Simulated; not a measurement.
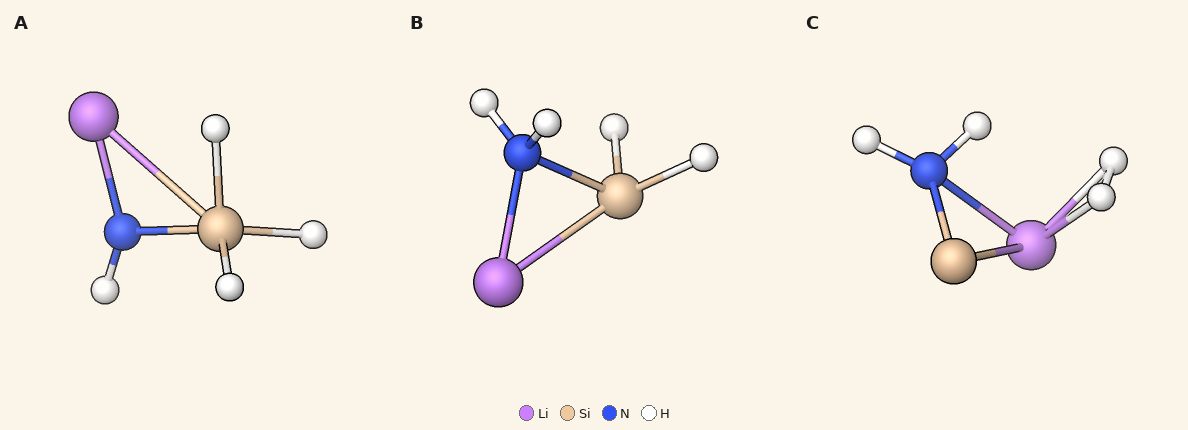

3 stationary structures of one formula. Geometries: PBE0-D4/def2-TZVP. Electronic energies: PBE0-D4/def2-TZVP, without zero-point energy. No frequency run is at hand to confirm each as a minimum. Each is one conformer, not always the lowest.

> Which structure is the most stable?

A is lowest (Cs); B lies 12.3 kcal/mol above it (Cs), C lies 69.2 kcal/mol above it (C1).

Time and hardware: 3 timed runs behind this (inputs of 7 atoms) took 8.5 to 26 s of wall time each, on 2 threads of Arm Neoverse V2. The hosts were shared with other jobs. The program was a development build.
